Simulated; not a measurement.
ThSiRh: several calculations on one system

### Relaxation

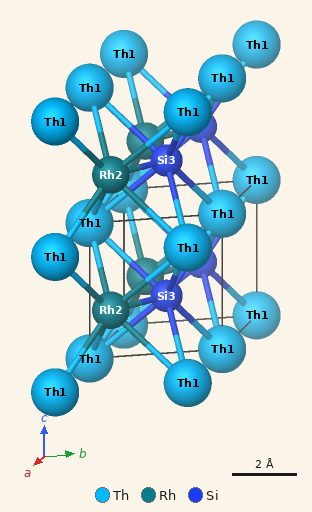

Starting structure of crystalline ThSiRh (built on the BaPtSb type) (coarse preliminary run). Style: ball-and-stick. Shown: the cell of the calculation, repeated 2 × 1 × 2 with one cell outlined, slightly off an axis.

Case: volume 23.714 Å^3/atom.

Level of theory: DFT PBEsol, scalar-relativistic, plane waves, PAW.

Input file:
```yaml
crystal:
  lattice:
    - [4.3219645874, 0.0, 0.0]
    - [-2.1609822937, 3.742931127, 0.0]
    - [0.0, 0.0, 4.3978553599]
  atoms:
    - { symbol: Th, position: [0.0, 0.0, 0.0] }
    - { symbol: Rh, position: [0.6666666667, 0.3333333333, 0.5] }
    - { symbol: Si, position: [0.3333333333, 0.6666666667, 0.5] }
basis:
  ecutwfc: 420
  ecutrho_ratio: 4
kpoints:
  mp_grid: { grid: [6, 6, 4] }
hamiltonian:
  xc: pbesol
scf:
  occupations: { method: gaussian, width: 0.05 }
output:
  forces: true
  stress: true
  eigenvalues: true
relax:
  f_tol: 0.04
  max_steps: 40
  cell: { stress_tol: 0.4, fix: [volume] }
```

Command:
```bash
dft run input.yaml --threads 4 --pin off --max-ram 4096MiB --backend cpu --events-out ev --progress --plain --runs-dir out
```

Question: What does the optimiser find from here?

Answer: The atoms keep their places relative to the cell (all moves are under 0.005 Å). The drawn cell changes at constant volume: a = b 4.322 → 4.337 Å (+0.4 %), c 4.398 → 4.367 Å (−0.7 %). Some distances before and after: Rh2–Si3 2.495 → 2.504 Å. The space group stays P-6m2 (No. 187). After 1 accepted move (2 points after the start) the energy has fallen by 2.2 meV per cell of the calculation. All forces vanish by symmetry, so only the cell relaxes. The pressure goes from −15.89 to −16.02 GPa. At 1 point the geometry stayed and the basis and grid were re-selected for the new cell (energy shift of less than 0.05 meV per cell of the calculation at most each time). Cost: 3.8 s on 4 threads of Arm Neoverse V2, on a shared host, peak memory 0.39 GiB.

Step by step:

| step | E − E(0), meV/atom | pressure, GPa | note |
| --- | --- | --- | --- |
| 0 | 0.00 | -15.89 |  |
| 1 | -0.73 | -16.02 |  |
| 2 | -0.73 | -16.02 | same geometry, new basis |

Final geometry:

```
CELL_PARAMETERS angstrom
4.33740 0.00000 0.00000
-2.16870 3.75630 0.00000
0.00000 0.00000 4.36660
ATOMIC_POSITIONS crystal
Th 0.00000 0.00000 0.00000
Rh 0.66667 0.33333 0.50000
Si 0.33333 0.66667 0.50000
```

### Relaxation

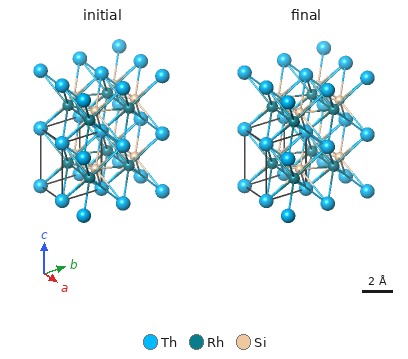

The structure of crystalline ThSiRh (built on the BaPtSb type) (coarse preliminary run) before (left) and after (right) a relaxation, at one scale.

Style: ball-and-stick. Shown: the cell of the calculation, repeated 2 × 2 × 2 with one cell outlined, slightly off an axis.

Case: volume 20.216 Å^3/atom.

These are results of DFT PBEsol, scalar-relativistic, plane waves, PAW, not measurements. Set-up: plane-wave cutoff 420 eV; k-point mesh 6 × 6 × 4; occupations gaussian; smearing width 0.05 eV; no spin polarisation; cell relaxed at fixed volume; force threshold 0.01 eV/Å; at most 40 steps.

### What changed between the two?

Over 3 accepted moves (5 points after the start) the energy falls by 0.6 meV per atom. All forces vanish by symmetry, so only the cell relaxes. The pressure goes from 0.03 to −0.43 GPa. The line search rejected the trial step at point 3 of the run. The SCF was repeated once at an unchanged geometry on a basis and grid sized afresh for the cell, which shifted the energy by less than 0.05 meV per atom at most. No atom moves by more than 0.005 Å relative to the cell. The drawn cell changes at constant volume: a = b 4.172 → 4.205 Å (+0.8 %), c 4.024 → 3.960 Å (−1.6 %). Some distances before and after: Rh–Si 2.409 → 2.428 Å, Si–Th 3.138 → 3.133 Å, Rh–Th 3.138 → 3.133 Å. The space group stays P-6m2 (No. 187).

Limits of the set-up: the k-point mesh is coarse for a cell with partly filled bands.

### Distortion

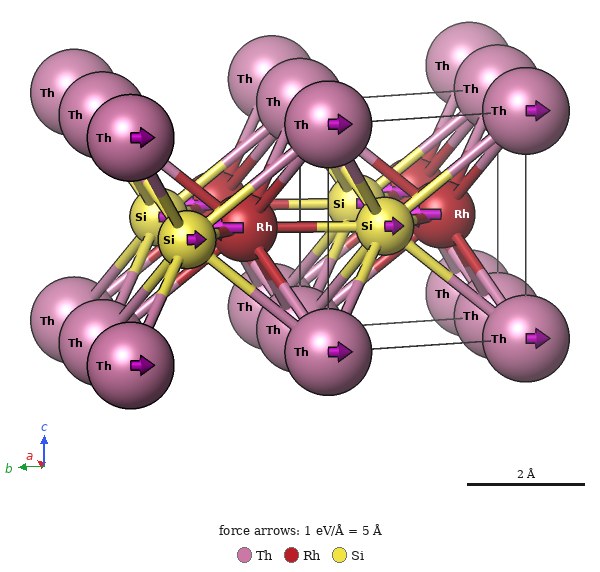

A changed version of crystalline ThSiRh (built on the BaPtSb type), with the computed forces as purple arrows. Besides, the cell is strained by +2.0 % along a and none across it (volume +2.1 %). Style: ball-and-stick. Shown: the cell of the calculation, repeated 2 × 2 × 1 with one cell outlined, from a free direction.

These are results of DFT PBEsol, scalar-relativistic, plane waves, PAW, not measurements. (plane-wave cutoff 420 eV; k-point mesh 8 × 8 × 8; occupations gaussian; smearing width 0.05 eV; no spin polarisation)

### How do the forces relate to the distortion?

The atoms keep their fractional coordinates. No relaxation follows. Among the bonded contacts that change: Rh–Si 2.434 → 2.434 to 2.471 Å, Si–Th 3.124 → 3.125 to 3.153 Å, Rh–Th 3.124 → 3.125 to 3.153 Å. The space group (tolerance 0.01 Å) goes from P-6m2 (No. 187) to Amm2 (No. 38). It costs 5.5 meV per atom. The pressure goes from 0.1 to −3.0 GPa. The principal stresses (compression positive) are −2.3 GPa along [1 2 0], −2.6 GPa along c, −4.1 GPa along a. The largest force is 0.16 eV/Å, on the Rh atom, along [1 2 0].
